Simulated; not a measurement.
## Single-point calculation of Nb₂Ag₃

Nb₂Ag₃ (P6/mmm, 5 atoms in the cell), computed with DFT, PBEsol, plane waves, PAW, no spin polarisation.

The structure was made by a generator, so it may or may not be a known phase. Figures and captions count atoms from 1; the log counts them from 0 in places.

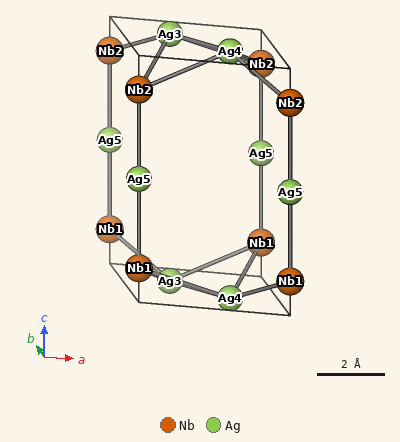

*The input geometry (ball-and-stick view of the cell of the calculation, seen slightly off an axis; atoms are numbered from 1 in the order of the input). An atom can appear more than once, as a periodic image.*

**The input**
```yaml
crystal:
  lattice:
    - [4.8318644014, 0.0, 0.0]
    - [-2.4159322007, 4.1845173192, 0.0]
    - [0.0, 0.0, 7.6675556644]
  atoms:
    - { symbol: Nb, position: [0.0, 0.0, 0.1383027158] }
    - { symbol: Nb, position: [0.0, 0.0, 0.8616972842] }
    - { symbol: Ag, position: [0.3333333333, 0.6666666667, 0.0] }
    - { symbol: Ag, position: [0.6666666667, 0.3333333333, 0.0] }
    - { symbol: Ag, position: [0.0, 0.0, 0.5] }
kpoints:
  mp_grid: { grid: [12, 12, 6] }
hamiltonian:
  xc: pbesol
scf:
  occupations: { method: gaussian, width: 0.1 }
output:
  forces: true
  eigenvalues: true
  stress: true
```

Hardware: 1 thread of AMD EPYC (Zen 3), 24 GiB of memory available, shared host.

Launch command:
```bash
dft run input.yaml --threads 1 --pin off --max-ram 2560MiB --backend cpu --events-out ev --progress --plain --runs-dir out
```

**What the program printed**
```
Engine: dft, x86_64-unknown-linux-gnu
Pseudopotentials: kind: paw
Pseudopotential: Nb, paw, valence charge 13, recommended cutoff 420 eV (normal), Nb.paw
Pseudopotential: Ag, paw, valence charge 19, recommended cutoff 420 eV (normal), Ag.paw
Functional definition: PBEsol
  exchange = pbesol_x
  correlation = pbesol_c
Crystal: 5 atoms, lattice volume = 155.030 Å³
Basis set: ecut = 420 eV, 2965 PW (Γ), exchange–correlation on 72×72×108 points (8 copies of the dense FFT grid, shifted against one another)
Bands: 50, of which v1, the nominal top of the filled ones, is band 42 counted from 1 (41 counted from 0)
Symmetry: 24 space group operations
Space group: P6/mmm (ITA 191), of the structure as read, at distance tolerance 5.4e-5 Å
k-points: 76 of 864
Non-local potential: Nb, projectors of the file, l = 0: 3, l = 1: 2, l = 2: 2, l = 3: 1
Non-local potential: Ag, projectors of the file, l = 0: 3, l = 1: 2, l = 2: 2, l = 3: 1
PAW form: soft (Blöchl's): semilocal exchange-correlation on the pseudo side does not see the compensation charge
PAW frozen core: Nb, regenerated for the run's functional, and the local potential with it (the file was generated under x = pbe(κ = 0.804, μ = 0.2195149727645171), c = pbe(β = 0.06672455060314922))
PAW frozen core: Ag, regenerated for the run's functional, and the local potential with it (the file was generated under x = pbe(κ = 0.804, μ = 0.2195149727645171), c = pbe(β = 0.06672455060314922))
PAW one-centre angular grid: Nb, 590 points (default); XC on 64 Gauss nodes
PAW one-centre angular grid: Ag, 590 points (default); XC on 64 Gauss nodes
Initial density: superposition of atomic densities (neutral atoms: chi_scale 0, normalization atom), corrected by the library's trained network
Initial wavefunctions: pseudopotential atomic-orbital guess
Functional: x = pbesol(κ = 0.804, μ = 0.12345679012345678), c = pbesol(β = 0.046)
SCF iter   1: F=—  HF=-31551.301354 eV  |F-HF|=—  |Δ(HF+E_count)|=         —  Δρ=1.19e-2  dr2=4.27e-1  ethr=1.77e-3  ⟨swp⟩=5.7  Hψ=13367  notcnv=0
preconditioner: auto → LDOS  [metal: Δε(μ)=0.030 eV  Ē_g=5.813 eV  σ=0.100 eV  W_gap=0.17  n_scr=36 (ndim 8)  ℏωp=19.6 eV  f_vac=0.254  D(μ)=3.11/eV (n_scr^D=22)  β→1.0]
SCF iter   2: F=—  HF=-31551.229789 eV  |F-HF|=—  |Δ(HF+E_count)|=   7.16e-2  Δρ=6.70e-3  dr2=5.92e-2  ethr=5.15e-4  ⟨swp⟩=2.2  Hψ=7030  notcnv=0  defer=158
SCF iter   3: F=—  HF=-31551.218289 eV  |F-HF|=—  |Δ(HF+E_count)|=   1.15e-2  Δρ=3.70e-3  dr2=2.02e-2  ethr=7.13e-5  ⟨swp⟩=2.1  Hψ=6583  notcnv=0  defer=158
SCF iter   4: F=—  HF=-31551.213216 eV  |F-HF|=—  |Δ(HF+E_count)|=   5.07e-3  Δρ=8.31e-4  dr2=1.50e-3  ethr=2.43e-5  ⟨swp⟩=2.0  Hψ=6612  notcnv=0  defer=152
SCF iter   5: F=—  HF=-31551.212885 eV  |F-HF|=—  |Δ(HF+E_count)|=   3.31e-4  Δρ=3.07e-4  dr2=2.20e-4  ethr=1.81e-6  ⟨swp⟩=2.0  Hψ=5652  notcnv=0  defer=152
SCF iter   6: F=—  HF=-31551.212876 eV  |F-HF|=—  |Δ(HF+E_count)|=   9.09e-6  Δρ=9.52e-5  dr2=1.18e-5  ethr=2.65e-7  ⟨swp⟩=2.0  Hψ=5270  notcnv=0  defer=152
SCF iter   7: F=—  HF=-31551.212871 eV  |F-HF|=—  |Δ(HF+E_count)|=   4.98e-6  Δρ=2.68e-5  dr2=8.98e-7  ethr=1.42e-8  ⟨swp⟩=2.0  Hψ=5276  notcnv=0  defer=152
SCF iter   8: F=-31551.212871 eV  HF=-31551.212871 eV  |F-HF|=3.88e-8  |Δ(HF+E_count)|=   2.54e-7  Δρ=6.41e-6  dr2=5.07e-8  ethr=1.20e-10  ⟨swp⟩=8.6  Hψ=16683  notcnv=0
SCF 1 converged in 8 iterations: F = -31551.212871 eV  dr2 = 5.07e-8
  greatest PAW one-centre occupation: 1.001 electrons in one spin orbital (limit 2), on the Ag atom at site 3 (counted from 0), in its partial waves of l = 0
```

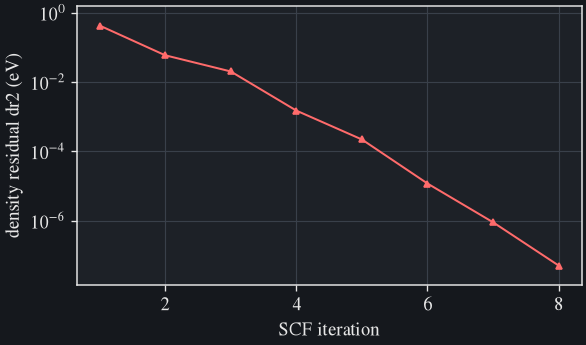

*Convergence of the self-consistent field: density residual dr2 against the SCF iteration.*

The residual falls at every step.

```
SCF converged after 8 iterations
Free energy (F): -31551.212871 eV
Harris-Foulkes:  -31551.212871 eV  (|F-HF|=3.88e-8)
Internal energy: -31551.198159 eV  (E = F + TS)
E sigma→0 (E₀):  -31551.205515 eV
Entropy (-TS):   -0.014712 eV (-2.942 meV/atom)
Fermi energy:    8.095259 eV
--- Per-component energies (eV) ---
  E_band       = -1624.919109
  E_kinetic    = 2368.727109
  E_local      = -15396.038767  (includes V_loc(G=0)·N_el)
  E_nonlocal   = 496.545557
  E_hartree    = 6739.155326
  E_xc         = -892.588029
  E_vxc        = -1118.222401  (∫ρ·V_xc dr)
  E_paw        = -17541.205757  (= ΣΔE_a)
  E_vpaw       = -1454.251619  (= ΣTr[D̂ρ^β])
  E_aug_tail   = 0.000885  (compensation charges beyond the density's cutoff)
  E_ewald      = -7327.140119
  E_core_change = 1.345635  (= ΣΔE_core)
  E_smearing   = -0.014712  (= −TS)
  E_closure    = -0.000000  (closes the sum)
  Σ components = -31551.212871   (vs F -31551.212871, Δ=0.00e0)
--- Forces (eV/Å), atoms counted from 1 ---
  atom   1  Nb     0.00000000    -0.00000000    -0.33067707
  atom   2  Nb     0.00000000    -0.00000000     0.33067707
  atom   3  Ag    -0.00000000     0.00000000     0.00000000
  atom   4  Ag     0.00000000    -0.00000000     0.00000000
  atom   5  Ag     0.00000000     0.00000000     0.00000000
  max |Σ_I F_I| component: 2.31e-18 eV/Å
--- Stress (GPa, compression-positive) ---
       -2.928948       0.000000       0.000000
        0.000000      -2.928948       0.000000
        0.000000       0.000000      -2.764408
  P = ⅓ Tr σ = -2.8741 GPa (-28.741 kbar)
--- Band table (eV; the first three rows and the last of 76) ---
  k-point 0: bands = ["-84.1037", "-84.0894", "-83.0712", "-47.6489", "-47.6489", "-47.5618", "-47.5618", "-47.5484", "-47.5305", "-47.2364", "-46.7398", "-46.5184", "-46.5184", "-46.3011", "-24.7707", "-23.2514", "-23.2514", "-22.6113", "-22.6113", "-20.9201", "1.7252", "2.8695", "2.8695", "2.9366", "2.9366", "3.1820", "3.1820", "3.5192", "3.6761", "3.9542", "3.9542", "4.1398", "4.3393", "4.3393", "4.6700", "4.6700", "5.9837", "6.6131", "6.6305", "6.6305", "6.8935", "6.8935", "9.2427", "9.8064", "9.8064", "10.3273", "11.5160", "11.5160", "12.9290", "13.2203"]
  k-point 1: bands = ["-84.1037", "-84.0894", "-83.0712", "-47.6489", "-47.6489", "-47.5618", "-47.5618", "-47.5484", "-47.5305", "-47.2374", "-46.7372", "-46.5184", "-46.5184", "-46.3027", "-24.7697", "-23.2514", "-23.2514", "-22.6112", "-22.6112", "-20.9217", "1.7294", "2.8666", "2.8666", "2.9362", "2.9362", "3.1820", "3.1820", "3.5708", "3.7214", "3.9548", "3.9548", "4.1398", "4.3282", "4.3282", "4.6718", "4.6718", "5.8416", "6.6274", "6.6274", "6.7167", "6.9496", "6.9496", "8.7327", "9.8084", "9.8084", "10.8020", "11.2876", "11.2876", "12.9403", "13.4919"]
  k-point 2: bands = ["-84.1037", "-84.0894", "-83.0712", "-47.6489", "-47.6489", "-47.5618", "-47.5618", "-47.5484", "-47.5305", "-47.2395", "-46.7320", "-46.5184", "-46.5184", "-46.3058", "-24.7679", "-23.2514", "-23.2514", "-22.6112", "-22.6112", "-20.9248", "1.7373", "2.8607", "2.8607", "2.9354", "2.9354", "3.1821", "3.1821", "3.6346", "3.8762", "3.9562", "3.9562", "4.1400", "4.3068", "4.3068", "4.6756", "4.6756", "5.6522", "6.6212", "6.6212", "6.7303", "7.0669", "7.0669", "8.2097", "9.8124", "9.8124", "10.9240", "10.9240", "11.3151", "12.9639", "13.9821"]
  k-point 75: bands = ["-84.0966", "-84.0966", "-83.0712", "-47.6666", "-47.6055", "-47.6055", "-47.5527", "-47.5391", "-47.5391", "-47.2313", "-46.7294", "-46.5185", "-46.5185", "-46.3083", "-24.7658", "-23.2543", "-23.2543", "-22.6129", "-22.6129", "-20.9263", "2.1682", "2.5007", "2.5007", "2.7612", "3.4540", "3.4540", "3.5356", "3.5356", "4.0003", "4.1343", "4.3025", "4.3025", "4.5897", "4.6983", "4.6983", "5.1089", "5.1089", "6.2767", "6.8607", "7.5015", "7.5807", "7.5807", "8.3793", "8.3793", "8.9520", "8.9520", "9.8417", "9.8417", "11.2950", "12.9624"]
```

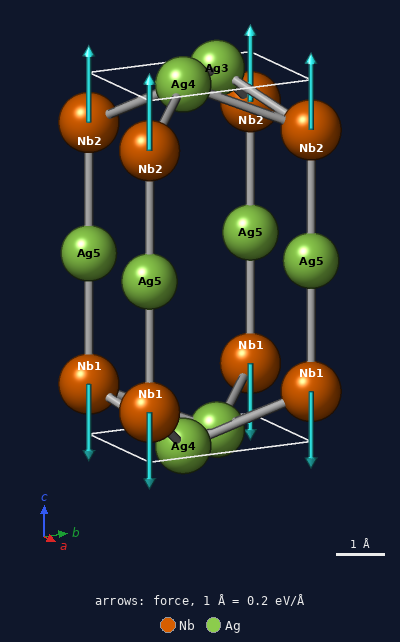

*Forces on the atoms as teal arrows (ball-and-stick view of the cell of the calculation, seen slightly off an axis; atoms are numbered from 1 in the order of the input).*

The largest act on Nb1, Nb2 (0.33 eV/Å). The geometry is not a stationary point of this energy.

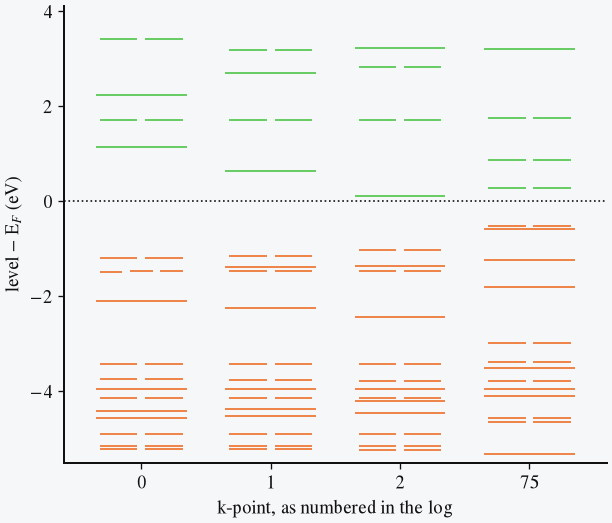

*Kohn–Sham levels near the Fermi level (dotted) at the few k-points that the log prints; levels within 0.02 eV of each other stand side by side.*

The system is metallic on the full mesh.

**Results in brief**

```csv
quantity,value
outcome,converged
space group (tolerance 0.01 Å),P6/mmm (191)
electrons treated,83
free energy,−31551.2129 eV
Fermi energy,8.095 eV
gap on the k-point mesh,none (metallic)
pressure,−2.87 GPa
largest force (length of the vector),0.331 eV/Å
wall time,19 s
peak memory,0.71 GiB
```

**Remarks**

Settings chosen away from the usual ones: hamiltonian.xc set to pbesol (from pbe); basis.ecutwfc removed.
